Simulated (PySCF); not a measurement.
**One shape, several levels: CO2 (carbon dioxide)**

Aim: a comparison of 5 runs (HF/def2-SVP, HF/6-311G**, PBE/3-21G, PBE0/def2-SVP, B3LYP/6-31G*) of CO2 (carbon dioxide). Input form: a Python script.

The results are computed with PySCF 2.14.0.

## Step 1: Starting point

CO2: 3 atoms, total charge 0, spin state singlet. As SMILES, `O=C=O`. The coordinates come from a PBE0-D4/def2-TZVP relaxation.

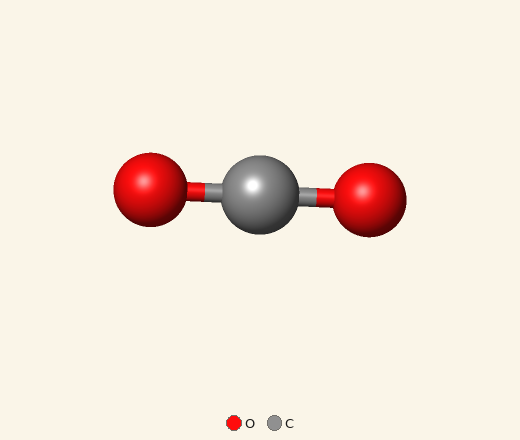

The structure, seen from a chosen angle (oxygen red, carbon grey).

## Step 2: Energy and forces at HF/def2-SVP (run 1)

run.py

```python
from pyscf import gto, scf

molecule = gto.Mole()
molecule.atom = [
    ('O', (0.371620, -1.091900, 0.088230)),
    ('C', (0.000120, 0.000050, 0.000070)),
    ('O', (-0.371750, 1.091850, -0.088290)),
]
molecule.basis = 'def2-svp'
molecule.verbose = 3
molecule.max_memory = 1860
molecule.spin = 0
molecule.charge = 0
molecule.build()

mf = scf.RHF(molecule)
mf.conv_tol = 1e-10
mf.kernel()
if not mf.converged:
    mf = mf.newton().run(mf.mo_coeff, mf.mo_occ)

etot = mf.e_tot
print('E = %.10f Eh' % etot)
grad = mf.nuc_grad_method().kernel()
mf.analyze()
```

The run is started by

```sh
OMP_NUM_THREADS=1 python run.py
```

The log of the run:

```text
converged SCF energy = -187.485480668701
[... 14 lines left out ...]
MO #7   energy= -0.741125679061761 occ= 2
[... 6 lines left out ...]
MO #14  energy= 0.212462400921755  occ= 0
[... 6 lines left out ...]
MO #21  energy= 1.17614764574065   occ= 0
[... 6 lines left out ...]
MO #28  energy= 1.7764131930865    occ= 0
[... 6 lines left out ...]
MO #35  energy= 3.03117197668156   occ= 0
[... 6 lines left out ...]
MO #42  energy= 4.28386430247794   occ= 0
[... 4 lines left out ...]
Dipole moment(X, Y, Z, Debye):  0.00072,  0.00033,  0.00039
```

Wall time 2 s (1 thread of Intel Xeon at 2.50GHz (Skylake/Cascade Lake), shared host); peak memory 0.12 GiB.

## Step 3: Energy and forces at HF/6-311G(d,p) (run 2)

job.py

```python
import pyscf.grad
from pyscf import gto, scf

mol = gto.M(
    atom='''
O      0.702260    -2.063392     0.166731
C      0.000227     0.000094     0.000132
O     -0.702506     2.063297    -0.166844
''',
    charge=0,
    spin=0,
    basis='6-311g**',
    verbose=4,
    unit='bohr',
    max_memory=1860,
)

mf = scf.RHF(mol)
mf.conv_tol = 1e-10
mf.kernel()
if not mf.converged:
    mf = mf.newton().run(mf.mo_coeff, mf.mo_occ)

energy = mf.e_tot
print('E = %.10f Eh' % energy)
grad = mf.Gradients().kernel()
dip = mf.dip_moment()
pop, q = mf.mulliken_pop()
```

The run is started by

```sh
OMP_NUM_THREADS=1 python job.py
```

The log of the run:

```text
PySCF version 2.14.0

[... 55 lines left out ...]
converged SCF energy = -187.685378319717
[... 10 lines left out ...]
Dipole moment(X, Y, Z, Debye):  0.00068,  0.00031,  0.00037
[... 58 lines left out ...]
charge of    2O =     -0.36099
```

It took 3.9 s on 1 thread of Intel Xeon at 2.50GHz (Skylake/Cascade Lake), shared host; peak memory 0.12 GiB.

## Step 4: Energy and forces at PBE/3-21G (run 3)

job.py

```python
import pyscf.grad
from pyscf import gto, dft

mol = gto.M(
    atom=[
    ('O', (0.371620, -1.091900, 0.088230)),
    ('C', (0.000120, 0.000050, 0.000070)),
    ('O', (-0.371750, 1.091850, -0.088290)),
],
    basis='3-21g',
    verbose=3,
    spin=0,
    max_memory=1860,
)

mf = dft.RKS(mol, xc='pbe')
mf.conv_tol = 1e-10
mf.grids.level = 5
mf.kernel()
if not mf.converged:
    mf = mf.newton().run(mf.mo_coeff, mf.mo_occ)

etot = mf.e_tot
print('Final energy', etot)
grad = mf.Gradients().kernel()
dip = mf.dip_moment()
pop, q = mf.mulliken_pop()
```

The run is started by

```sh
OMP_NUM_THREADS=1 python job.py
```

The log of the run:

```text
converged SCF energy = -187.333644938693
Final energy -187.3336449386931
--------------- RKS gradients ---------------
         x                y                z
0 O    -0.0253392980     0.0744123548    -0.0060216840
1 C     0.0000144250     0.0000226692     0.0000093231
2 O     0.0253248962    -0.0744350355     0.0060123958
----------------------------------------------
Dipole moment(X, Y, Z, Debye):  0.00033,  0.00016,  0.00018
 ** Mulliken pop  **
pop of  0 O 1s            1.98617
pop of  0 O 2s            0.44626
pop of  0 O 3s            1.52973
pop of  0 O 2px           0.71358
pop of  0 O 2py           0.68356
pop of  0 O 2pz           0.71727
pop of  0 O 3px           0.80004
pop of  0 O 3py           0.69419
pop of  0 O 3pz           0.81310
pop of  1 C 1s            1.98395
pop of  1 C 2s            0.46719
pop of  1 C 3s            0.25597
pop of  1 C 2px           0.52383
pop of  1 C 2py           0.70491
pop of  1 C 2pz           0.50143
pop of  1 C 3px           0.38385
pop of  1 C 3py          -0.02312
pop of  1 C 3pz           0.43418
pop of  2 O 1s            1.98617
pop of  2 O 2s            0.44626
pop of  2 O 3s            1.52973
pop of  2 O 2px           0.71353
pop of  2 O 2py           0.68362
pop of  2 O 2pz           0.71726
pop of  2 O 3px           0.79997
pop of  2 O 3py           0.69427
pop of  2 O 3pz           0.81308
 ** Mulliken atomic charges  **
charge of    0O =     -0.38390
charge of    1C =      0.76780
charge of    2O =     -0.38390
```

Run time: 8.7 s. Hardware: 1 thread of Intel Xeon at 2.50GHz (Skylake/Cascade Lake), shared host; peak memory 0.33 GiB.

Run 4 isn't shown in full; the table further down has it.

## Step 5: Energy and forces at B3LYP/6-31G(d) (Cartesian functions) (run 5)

run.py

```python
from pyscf import gto, dft

system = gto.Mole()
system.atom = '''
O      0.371620    -1.091900     0.088230
C      0.000120     0.000050     0.000070
O     -0.371750     1.091850    -0.088290
'''
system.verbose = 4
system.spin = 0
system.max_memory = 1860
system.basis = '6-31g*'
system.cart = True
system.build()

mf = dft.RKS(system, xc='b3lyp')
mf.conv_tol = 1e-10
mf.grids.level = 5
mf.kernel()
if not mf.converged:
    mf = mf.newton().run(mf.mo_coeff, mf.mo_occ)

e_final = mf.e_tot
print('E(%s) = %.9f' % ('B3LYP', e_final))
grad = mf.nuc_grad_method().kernel()
dip = mf.dip_moment()
pop, q = mf.mulliken_pop()
```

The run is started by

```sh
OMP_NUM_THREADS=1 python run.py
```

The log of the run:

```text
PySCF version 2.14.0

[... 70 lines left out ...]
converged SCF energy = -188.580296765823
[... 11 lines left out ...]
Dipole moment(X, Y, Z, Debye):  0.00046,  0.00022,  0.00025
[... 49 lines left out ...]
charge of    2O =     -0.35800
```

It took 12 s on 1 thread of Intel Xeon at 2.50GHz (Skylake/Cascade Lake), shared host; peak memory 0.47 GiB.

## Step 6: The series

```tsv
run	level	integration grid	Cartesian functions	energy (Eh)	dipole moment (D)	HOMO energy (eV)	LUMO energy (eV)	wall time
1	HF/def2-SVP	–	no	-187.485481	0.00	-14.78	5.71	2 s
2	HF/6-311G**	–	no	-187.685378	0.00	-14.73	5.80	3.9 s
3	PBE/3-21G	5	no	-187.333645	0.00	-8.32	0.33	8.7 s
4	PBE0/def2-SVP	5	no	-188.243463	0.00	-10.53	1.25	10 s
5	B3LYP/6-31G* (Cartesian functions)	5	yes	-188.580297	0.00	-10.08	1.05	12 s
```

## Step 7: Results

```
                       quantity          value
            run 5: total energy  -188.58030 Eh
           run 5: dipole moment         0.00 D
             run 5: HOMO energy      -10.08 eV
             run 5: LUMO energy        1.05 eV
           run 5: HOMO–LUMO gap       11.13 eV
run 5: largest force on an atom     1.433 eV/Å
```

In words: The HOMO–LUMO gap runs from 8.65 eV (PBE/3-21G) to 20.53 eV (HF/6-311G**). The two ends differ in method and basis. Totals of different functionals can't be ranked against each other. All runs together took 37 s, the longest 12 s.
